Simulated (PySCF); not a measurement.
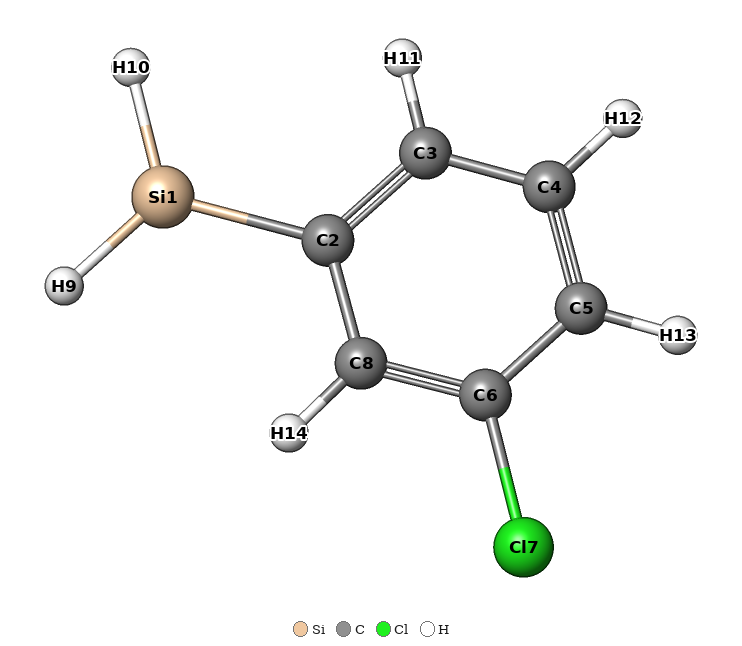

Charge 0, doublet. The geometry was computed by an optimisation with GFN2-xTB. No frequency run is at hand to confirm it as a minimum. Level of theory: UKS B3LYP, pcH-1 on C Cl H Si, non-relativistic (PySCF 2.14.0).

Give the isotropic hyperfine couplings (Fermi-contact term alone) of Si1, C2, C3, C4, C5, C6, Cl7, C8, H9, H10, H11, H12, H13, H14.

```
atom  isotope  a_iso (MHz)
 Si1     29Si       −153.8
  C2      13C        −24.5
  C3      13C         12.2
  C4      13C        −11.0
  C5      13C         12.5
  C6      13C        −13.2
 Cl7     35Cl         −0.4
  C8      13C         12.2
  H9       1H        −44.4
 H10       1H        −44.4
 H11       1H         −7.8
 H12       1H          3.1
 H13       1H         −9.2
 H14       1H         −8.0
```

The geometry is semi-empirical. Around Si such bond lengths and angles can be off by a tenth of an ångström or more and by several degrees, and values that hang on the shape move with them.

Run time: the PySCF run behind this (14 atoms in its input) needed 42 s of wall time on one thread of AMD EPYC 9R45, with a peak memory of 0.97 GiB. The host was shared with other jobs.
